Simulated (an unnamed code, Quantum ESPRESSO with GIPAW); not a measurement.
# ²⁷Al MAS NMR of Sr₇Al₈Si₃O₂₅ glass, calculated

The model of aluminosilicate glass has 43 atoms (Sr₇Al₈Si₃O₂₅). It was melted and quenched by classical molecular dynamics and then relaxed with PBE. GIPAW shieldings (PBE, Quantum ESPRESSO) of its 8 Al atoms became shifts by a line fitted to 7 measured values of crystals (zero: Al³⁺ in water), with a scatter of 4.0 ppm, and field gradients by the unnamed code gave the quadrupolar shapes. The spectrum is drawn for fast spinning at 18.8 T, each atom's line broadened by 5 ppm.

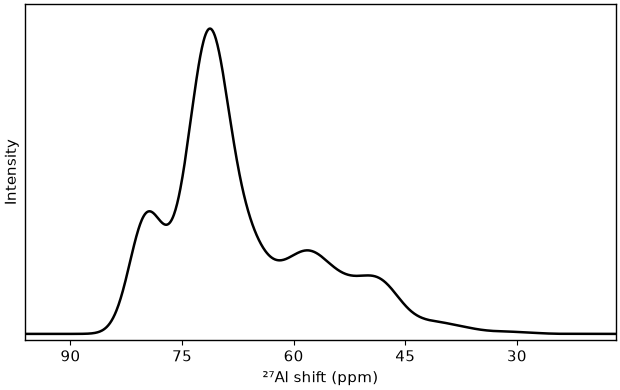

The isotropic shifts run from 81.3 to 61.3 ppm. Each atom has its own shift. A real glass has so many that they merge into a smooth band; with 8 atoms single humps mean little. At 18.8 T the second-order quadrupolar effect moves the lines to the right of these isotropic shifts, by 6.8 ppm on average, and gives them a tail; both fall with the square of the field.

Wall times in the study that this comes from, which may hold more runs than are used here (PBE, Sr7Al8Si3O25, 43 atoms), on shared hosts:

| program | run | k-mesh | cutoff | hardware | wall time |
| --- | --- | --- | --- | --- | --- |
| unnamed code | cell relaxation | 2×2×2 | 420 eV | 4 threads of Arm Neoverse V2 | 3.3 min |
| unnamed code | SCF and fields at the nuclei | 2×2×2 | 420 eV | 4 threads of Arm Neoverse V2 | 30 s |

Each time is that of one step. Some steps read the files of earlier runs, which need not all be listed here.

[This study's Quantum ESPRESSO runs used a patched development version (8.0dev).]
